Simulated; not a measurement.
Run report: C2H8Si3, molecular dynamics (part 1 of 2)

C2H8Si3, computed with RKS revPBE/STO-3G.

One setting was made poor on purpose. It belongs to a series of runs on one base structure; here: dynamics from the start. Figures and captions count atoms from 1; the log counts them from 0 in places.

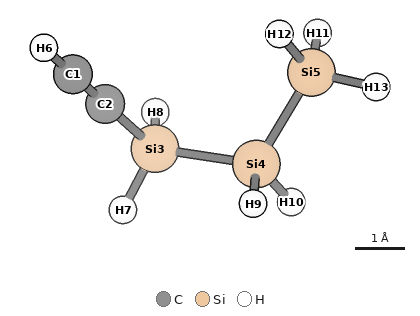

**Figure 1.** The starting structure (ball-and-stick view, seen at a tilt; atoms are numbered from 1 in the order of the input).

**Input**
```yaml
crystal:
  periodic: [false, false, false]
  atoms:
    - { symbol: C, position_ang: [-2.37415, -0.208426, 2.097979] }
    - { symbol: C, position_ang: [-1.173859, -0.194983, 1.877966] }
    - { symbol: Si, position_ang: [0.626758, -0.159527, 1.51818] }
    - { symbol: Si, position_ang: [1.056693, 0.765607, -0.512559] }
    - { symbol: Si, position_ang: [0.11591, -0.319025, -2.262221] }
    - { symbol: H, position_ang: [-3.443852, -0.223013, 2.299669] }
    - { symbol: H, position_ang: [1.274518, 0.592702, 2.591496] }
    - { symbol: H, position_ang: [1.113364, -1.536033, 1.591037] }
    - { symbol: H, position_ang: [0.614933, 2.15697, -0.495894] }
    - { symbol: H, position_ang: [2.507193, 0.800482, -0.681289] }
    - { symbol: H, position_ang: [0.576795, -1.700642, -2.332445] }
    - { symbol: H, position_ang: [-1.337812, -0.339239, -2.156054] }
    - { symbol: H, position_ang: [0.464011, 0.330227, -3.520966] }
basis:
  gaussian: { orbitals: STO-3G }
hamiltonian:
  xc: revpbe
md:
  timestep: 3.0
  n_steps: 40
  ensemble: nvt_nose_hoover
  temperature: 1000.0
  initial_velocities: maxwell_boltzmann
  seed: 37185
  nose_hoover: { tau: 50.0, chain_length: 5 }
scf:
  lower_state_search: "off"
```

Machine: 1 thread of Arm Neoverse V2, 24 GiB of memory available, shared host.

Launch command:
```bash
dft run input.yaml --threads 1 --pin off --max-ram 2048MiB --backend cpu --events-out ev --progress --plain --runs-dir out
```

**Log**
```
Engine: dft, aarch64-unknown-linux-gnu
Functional definition: revPBE
  parameter kappa = 1.245
  parameter beta = 0.06672455060314922
  exchange = pbe_x(kappa = kappa, mu = beta*pi^2/3)
  correlation = pbe_c(beta = beta)
these checks for a lower state are left out or cut short: stability, starts, cluster_reference, orbital_swaps, neighbouring_geometries, increment
592 factors; integrals over basis functions are off by at most 1.4e-5 eV
mean field evaluation 1: about -25528.6540 eV, gradient 2.6e1 eV
mean field evaluation 2: about -25528.8012 eV, gradient 2.4e1 eV
mean field evaluation 4: about -25530.9682 eV, gradient 2.7e0 eV
mean field evaluation 8: about -25530.8552 eV, gradient 3.4e-2 eV
mean field -25530.85522339 eV, -938.2416240242 hartree, gradient 5.3e-6 eV, S^2 0.000000; 0 other end points of the search recorded, 0 dependent functions left out
the calculation of the forces begins
reference -25530.85525735 eV, -938.2416252722 hartree; 31, 31 occupied and 14, 14 virtual orbitals, 592 factors
md step     0: t =     0.00 fs  T =  1000.0 K  F+E_penalty+E_count = -25530.85522339 eV  E_kin = 1.421860 eV  conserved = -25529.43336340 eV  (13 SCF iters)
these checks for a lower state are left out or cut short: stability, starts, cluster_reference, orbital_swaps, neighbouring_geometries, increment
592 factors; integrals over basis functions are off by at most 1.9e-5 eV
mean field evaluation 16: about -25530.1429 eV, gradient 5.7e0 eV
mean field -25530.14983332 eV, -938.2157014175 hartree, gradient 2.8e-6 eV, S^2 0.000000; 0 other end points of the search recorded, 0 dependent functions left out
[... from here on the field's lines of each further geometry are left out, up to the last ...]
md step     1: t =     3.00 fs  T =   721.1 K  F+E_penalty+E_count = -25530.14983332 eV  E_kin = 1.025309 eV  conserved = -25529.12478216 eV  (17 SCF iters)
md step     2: t =     6.00 fs  T =   709.8 K  F+E_penalty+E_count = -25530.29447141 eV  E_kin = 1.009267 eV  conserved = -25529.28751615 eV  (17 SCF iters)
md step     3: t =     9.00 fs  T =   350.0 K  F+E_penalty+E_count = -25529.50801237 eV  E_kin = 0.497668 eV  conserved = -25529.01578967 eV  (18 SCF iters)
md step     4: t =    12.00 fs  T =   510.3 K  F+E_penalty+E_count = -25530.02017199 eV  E_kin = 0.725643 eV  conserved = -25529.30543241 eV  (18 SCF iters)
md step     5: t =    15.00 fs  T =   409.8 K  F+E_penalty+E_count = -25529.63506790 eV  E_kin = 0.582625 eV  conserved = -25529.07154342 eV  (17 SCF iters)
md step     6: t =    18.00 fs  T =   629.1 K  F+E_penalty+E_count = -25530.07910797 eV  E_kin = 0.894461 eV  conserved = -25529.21632159 eV  (18 SCF iters)
md step     7: t =    21.00 fs  T =   462.2 K  F+E_penalty+E_count = -25529.46346851 eV  E_kin = 0.657210 eV  conserved = -25528.85350264 eV  (18 SCF iters)
md step     8: t =    24.00 fs  T =   571.5 K  F+E_penalty+E_count = -25529.68451691 eV  E_kin = 0.812628 eV  conserved = -25528.93699942 eV  (18 SCF iters)
md step     9: t =    27.00 fs  T =   351.6 K  F+E_penalty+E_count = -25529.08849562 eV  E_kin = 0.499926 eV  conserved = -25528.67195669 eV  (18 SCF iters)
md step    10: t =    30.00 fs  T =   656.4 K  F+E_penalty+E_count = -25529.63044669 eV  E_kin = 0.933368 eV  conserved = -25528.80407409 eV  (17 SCF iters)
md step    11: t =    33.00 fs  T =   587.4 K  F+E_penalty+E_count = -25528.68657405 eV  E_kin = 0.835138 eV  conserved = -25527.99015131 eV  (17 SCF iters)
md step    12: t =    36.00 fs  T =  1324.6 K  F+E_penalty+E_count = -25529.12465117 eV  E_kin = 1.883450 eV  conserved = -25527.43182529 eV  (36 SCF iters)
md step    13: t =    39.00 fs  T =   704.4 K  F+E_penalty+E_count = -25527.46925613 eV  E_kin = 1.001536 eV  conserved = -25526.71194417 eV  (18 SCF iters)
md step    14: t =    42.00 fs  T =  1824.2 K  F+E_penalty+E_count = -25528.43044518 eV  E_kin = 2.593812 eV  conserved = -25526.14680795 eV  (18 SCF iters)
md step    15: t =    45.00 fs  T =   663.8 K  F+E_penalty+E_count = -25527.32143266 eV  E_kin = 0.943781 eV  conserved = -25526.74606532 eV  (18 SCF iters)
md step    16: t =    48.00 fs  T =  1451.7 K  F+E_penalty+E_count = -25529.23276964 eV  E_kin = 2.064159 eV  conserved = -25527.58517348 eV  (18 SCF iters)
md step    17: t =    51.00 fs  T =   491.8 K  F+E_penalty+E_count = -25527.61357281 eV  E_kin = 0.699265 eV  conserved = -25527.37190963 eV  (17 SCF iters)
md step    18: t =    54.00 fs  T =  1570.4 K  F+E_penalty+E_count = -25528.92743067 eV  E_kin = 2.232860 eV  conserved = -25527.19575398 eV  (18 SCF iters)
md step    19: t =    57.00 fs  T =   627.4 K  F+E_penalty+E_count = -25527.04123340 eV  E_kin = 0.892060 eV  conserved = -25526.69204167 eV  (19 SCF iters)
md step    20: t =    60.00 fs  T =  1496.9 K  F+E_penalty+E_count = -25527.94575080 eV  E_kin = 2.128370 eV  conserved = -25526.39903904 eV  (18 SCF iters)
md step    21: t =    63.00 fs  T =  1078.5 K  F+E_penalty+E_count = -25528.21581541 eV  E_kin = 1.533452 eV  conserved = -25527.30464064 eV  (18 SCF iters)
md step    22: t =    66.00 fs  T =  1921.8 K  F+E_penalty+E_count = -25527.24401196 eV  E_kin = 2.732531 eV  conserved = -25525.17323262 eV  (18 SCF iters)
md step    23: t =    69.00 fs  T =  4211.0 K  F+E_penalty+E_count = -25524.40727308 eV  E_kin = 5.987494 eV  conserved = -25519.11781172 eV  (24 SCF iters)
md step    24: t =    72.00 fs  T =  4122.7 K  F+E_penalty+E_count = -25522.00904122 eV  E_kin = 5.861860 eV  conserved = -25516.77913633 eV  (27 SCF iters)
md step    25: t =    75.00 fs  T =  2105.6 K  F+E_penalty+E_count = -25519.40989654 eV  E_kin = 2.993798 eV  conserved = -25516.91971099 eV  (23 SCF iters)
md step    26: t =    78.00 fs  T =  1527.2 K  F+E_penalty+E_count = -25518.66724890 eV  E_kin = 2.171482 eV  conserved = -25516.90716625 eV  (24 SCF iters)
md step    27: t =    81.00 fs  T =  1809.4 K  F+E_penalty+E_count = -25519.18502121 eV  E_kin = 2.572696 eV  conserved = -25516.93790999 eV  (24 SCF iters)
md step    28: t =    84.00 fs  T =  3106.8 K  F+E_penalty+E_count = -25521.11856287 eV  E_kin = 4.417365 eV  conserved = -25516.89256985 eV  (22 SCF iters)
md step    29: t =    87.00 fs  T =  1410.3 K  F+E_penalty+E_count = -25521.13421831 eV  E_kin = 2.005180 eV  conserved = -25519.18006025 eV  (22 SCF iters)
md step    30: t =    90.00 fs  T =  1632.6 K  F+E_penalty+E_count = -25522.88830079 eV  E_kin = 2.321363 eV  conserved = -25520.52891382 eV  (21 SCF iters)
md step    31: t =    93.00 fs  T =  1153.2 K  F+E_penalty+E_count = -25522.06897005 eV  E_kin = 1.639716 eV  conserved = -25520.31635984 eV  (22 SCF iters)
md step    32: t =    96.00 fs  T =  1578.8 K  F+E_penalty+E_count = -25522.94490657 eV  E_kin = 2.244844 eV  conserved = -25520.52379602 eV  (22 SCF iters)
md step    33: t =    99.00 fs  T =  1195.9 K  F+E_penalty+E_count = -25522.29821158 eV  E_kin = 1.700339 eV  conserved = -25520.36202823 eV  (22 SCF iters)
md step    34: t =   102.00 fs  T =  1406.9 K  F+E_penalty+E_count = -25522.87026292 eV  E_kin = 2.000400 eV  conserved = -25520.58432648 eV  (22 SCF iters)
md step    35: t =   105.00 fs  T =   944.6 K  F+E_penalty+E_count = -25522.09450293 eV  E_kin = 1.343071 eV  conserved = -25520.42406628 eV  (22 SCF iters)
md step    36: t =   108.00 fs  T =  1281.8 K  F+E_penalty+E_count = -25522.81812472 eV  E_kin = 1.822543 eV  conserved = -25520.63375402 eV  (21 SCF iters)
md step    37: t =   111.00 fs  T =  1092.4 K  F+E_penalty+E_count = -25521.27765261 eV  E_kin = 1.553180 eV  conserved = -25519.32761407 eV  (21 SCF iters)
md step    38: t =   114.00 fs  T =  2568.9 K  F+E_penalty+E_count = -25521.46031963 eV  E_kin = 3.652574 eV  conserved = -25517.35561226 eV  (22 SCF iters)
the calculation of the forces begins
reference -25519.73212154 eV, -937.8328575709 hartree; 31, 31 occupied and 14, 14 virtual orbitals, 585 factors
md step    39: t =   117.00 fs  T =  1317.1 K  F+E_penalty+E_count = -25519.73207797 eV  E_kin = 1.872749 eV  conserved = -25517.33239635 eV  (22 SCF iters)
these checks for a lower state are left out or cut short: stability, starts, cluster_reference, orbital_swaps, neighbouring_geometries, increment
585 factors; integrals over basis functions are off by at most 2.2e-5 eV
mean field -25519.50895300 eV, -937.8246562783 hartree, gradient 1.4e-6 eV, S^2 0.000000; 0 other end points of the search recorded, 0 dependent functions left out
the calculation of the forces begins
reference -25519.50899726 eV, -937.8246579050 hartree; 31, 31 occupied and 14, 14 virtual orbitals, 585 factors
md step    40: t =   120.00 fs  T =  1157.3 K  F+E_penalty+E_count = -25519.50895300 eV  E_kin = 1.645575 eV  conserved = -25517.28628585 eV  (23 SCF iters)
```

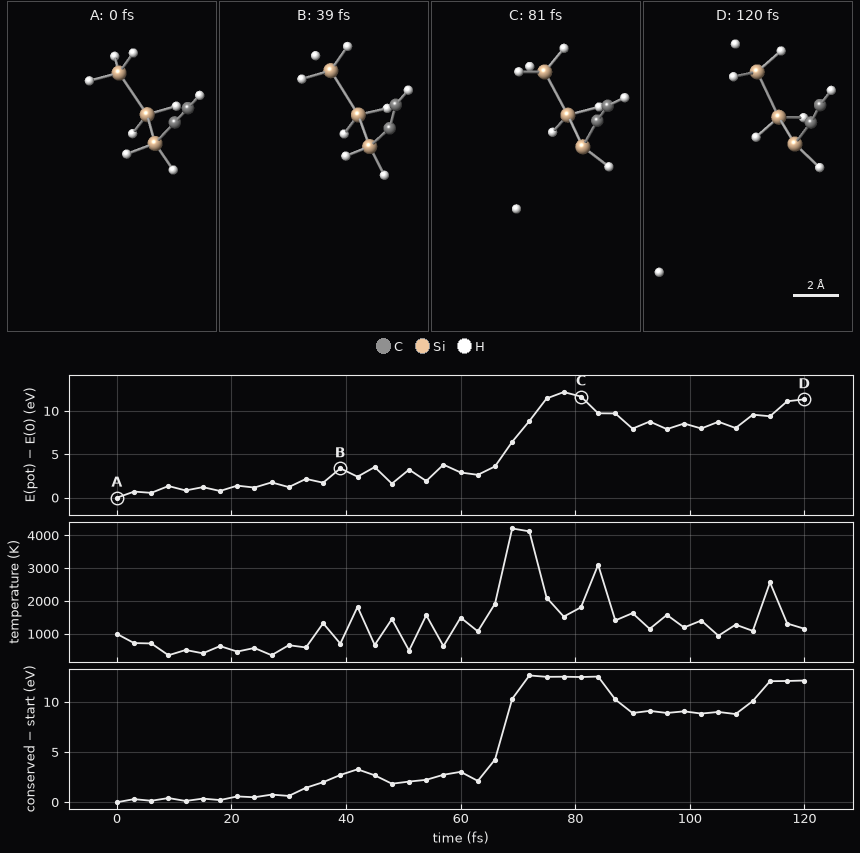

**Figure 2.** Frames of the molecular dynamics (ball-and-stick, seen at an oblique angle) above the curves, on which the letters mark them. The trajectory kept here has 41 frames over 120 fs. The temperature starts at 1000 K, ranges from 350 to 4211 K and averages 1815 K over the second half. The potential energy ends 11.346 eV above its first value. The conserved quantity stays within 13 eV. After an unweighted best fit of the last frame on the first, the root-mean-square displacement is 2.26 Å, and H8 has moved furthest (7.62 Å).

```
Total energy: -25519.50899726 eV, -937.8246579050 hartree
Atom 0 at    -2.468824    -0.415835     1.964627 Å, force    -1.383607     0.021581     0.479294 eV/Å
Atom 1 at    -1.246885    -0.210938     1.905181 Å, force     0.433804     0.221265    -0.911980 eV/Å
Atom 2 at     0.581499     0.115104     1.545319 Å, force    -1.266678     0.250346     1.147250 eV/Å
Atom 3 at     1.216786     0.758166    -0.619537 Å, force    -0.743480     0.768014     0.624996 eV/Å
Atom 4 at    -0.020761    -0.261347    -2.256593 Å, force    -0.482890    -0.454546    -2.752433 eV/Å
Atom 5 at    -3.614553    -0.515558     2.119980 Å, force     2.433440     0.107055    -0.345957 eV/Å
Atom 6 at     0.899405     1.057356     2.708509 Å, force     0.000364    -0.472251    -1.065704 eV/Å
Atom 7 at     4.066037    -7.945295     5.798470 Å, force    -0.000218     0.000998    -0.000694 eV/Å
Atom 8 at     1.356273     2.267332    -0.663264 Å, force    -0.231689    -1.078739    -0.107669 eV/Å
Atom 9 at     2.558173     0.251160    -0.655441 Å, force     0.683631    -0.163921    -0.185912 eV/Å
Atom 10 at    -0.081790    -1.802172    -1.963419 Å, force     0.198685     1.932427    -0.477491 eV/Å
Atom 11 at    -1.479483     0.220208    -2.169552 Å, force     1.411419    -0.431724    -0.157706 eV/Å
Atom 12 at     0.671780     0.158471    -4.547367 Å, force    -1.052782    -0.700506     3.754007 eV/Å
Dipole moment:    -0.240838     0.721977    -0.403595 e Å
Checks for a lower state left out: stability, starts, cluster_reference, orbital_swaps, neighbouring_geometries, increment
```

**Trajectory as extended XYZ (Å, eV, eV/Å), 16 of the 41 frames kept, from step=0 to step=40**
```
13
Properties=species:S:1:pos:R:3:forces:R:3 step=0 time_fs=0.0 energy=-25530.85522 temperature=1000.0
C    -2.3742   -0.2084    2.0980    0.0072  -0.0003  -0.0022
C    -1.1739   -0.1950    1.8780   -0.0024   0.0000  -0.0008
Si    0.6268   -0.1595    1.5182   -0.0025  -0.0004   0.0015
Si    1.0567    0.7656   -0.5126    0.0005   0.0002  -0.0011
Si    0.1159   -0.3190   -2.2622   -0.0010   0.0001   0.0012
H    -3.4439   -0.2230    2.2997   -0.0039  -0.0005   0.0005
H     1.2745    0.5927    2.5915    0.0011   0.0007   0.0004
H     1.1134   -1.5360    1.5910    0.0011  -0.0005   0.0008
H     0.6149    2.1570   -0.4959   -0.0001   0.0004   0.0001
H     2.5072    0.8005   -0.6813    0.0009  -0.0003  -0.0005
H     0.5768   -1.7006   -2.3324   -0.0005   0.0002   0.0008
H    -1.3378   -0.3392   -2.1561   -0.0006   0.0005  -0.0004
H     0.4640    0.3302   -3.5210    0.0003   0.0000  -0.0003
13
Properties=species:S:1:pos:R:3:forces:R:3 step=3 time_fs=9.0 energy=-25529.50801 temperature=350.0
C    -2.3888   -0.2000    2.0427    1.5330  -0.6019  -0.7261
C    -1.1396   -0.1846    2.0592   -3.3966  -0.5423  -1.0789
Si    0.6180   -0.1693    1.5734    1.5277  -1.5418   0.2163
Si    1.0611    0.7715   -0.5762    1.8676  -1.1920   1.5588
Si    0.1123   -0.3179   -2.3039    0.3532  -2.0613   3.8755
H    -3.4540   -0.4233    1.7627    1.0187   0.5342   0.8255
H     1.0406    0.4817    2.8003    0.9913   0.6571  -0.2159
H     1.2963   -1.5945    1.7517   -1.2770   1.8659  -0.4834
H     0.6288    2.1194   -0.4675   -0.5656   0.9713  -0.1767
H     2.5649    0.9200   -0.7574   -1.2288  -0.3313   0.2628
H     0.4343   -1.7282   -2.4696   -0.0185  -0.0256   0.2648
H    -1.2380   -0.1301   -2.0234   -1.9277  -0.0214  -0.1362
H     0.4841    0.2870   -3.4054    1.1225   2.2892  -4.1864
13
Properties=species:S:1:pos:R:3:forces:R:3 step=5 time_fs=15.0 energy=-25529.63507 temperature=409.8
C    -2.3670   -0.2095    1.9911   -3.0175  -0.6148  -0.8835
C    -1.1740   -0.1935    2.1435    3.0544  -0.1253  -1.0031
Si    0.6247   -0.1770    1.6155   -1.1582   4.3807  -0.2328
Si    1.0741    0.7690   -0.5950   -2.0771  -0.0021   2.2954
Si    0.1101   -0.3187   -2.3199   -0.9858   1.8648  -1.9916
H    -3.3920   -0.4150    1.6358    0.3337   0.4121   0.7327
H     1.2002    0.5975    2.7501    0.2525  -0.1529  -0.7688
H     1.1454   -1.4166    1.7259    1.1247  -3.2497   0.2208
H     0.5197    2.1647   -0.5349    0.3619  -0.8721  -0.1859
H     2.4668    0.9004   -0.7473    1.4530   0.0760  -0.0685
H     0.3298   -1.7604   -2.4703    0.0887   0.2056   0.1066
H    -1.3749   -0.0584   -2.0785    1.3033  -0.4647  -0.4988
H     0.5251    0.4469   -3.6818   -0.7337  -1.4577   2.2776
```

Cost: the revPBE/STO-3G dynamics run behind this (13 atoms in its input) took 73 s of wall time on one thread of Arm Neoverse V2. The machine was shared with other jobs. The program was a development build.
